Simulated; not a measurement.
# Layer-resolved density of states of Br/Fe(110)

The density of states of Br/Fe(110), projected onto the atoms of each layer (PBE, 7 × 7 k-points in the plane). Symbols along the top name the layers, the dashed line is the Fermi level. The brightest or darkest 1 % of values share one colour.

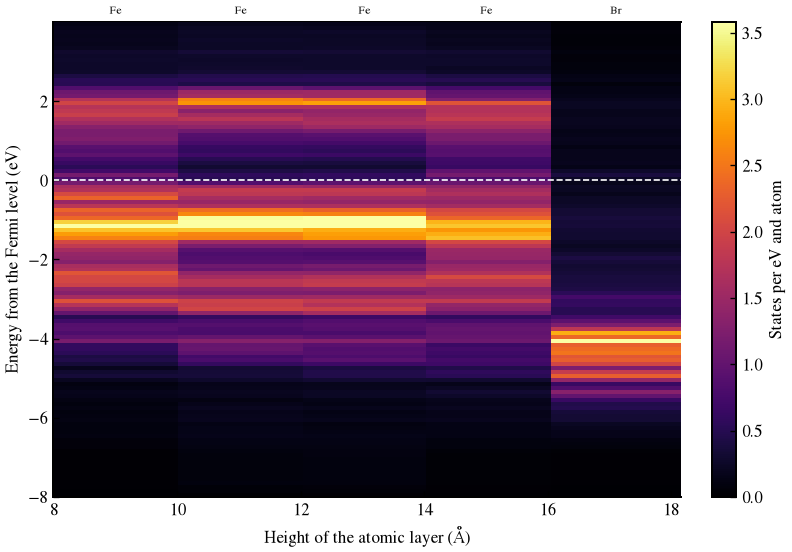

The filled Br states in this window gather around −4.2 eV: 57 % of them lie within 0.75 eV of it. Within 1 eV of the Fermi level the Fe layer at 9.0 Å has the most states, 1.37 per eV and atom, and the Br layer at 17.1 Å (one atom a cell, where full layers have four) the fewest, 0.23. There is one Br atom to 23.3 Å² of surface. Br sits on the upper face alone. The lower face is bare.

Unless a measurement is named, the values are calculated.

Cost of the run (relaxation of atoms and DOS, PBE, spin-polarised, Fe16Br, 17 atoms, k-mesh 7×7×1, cutoff 420 eV): 30 min of wall time on 4 threads of Arm Neoverse V1, shared host.
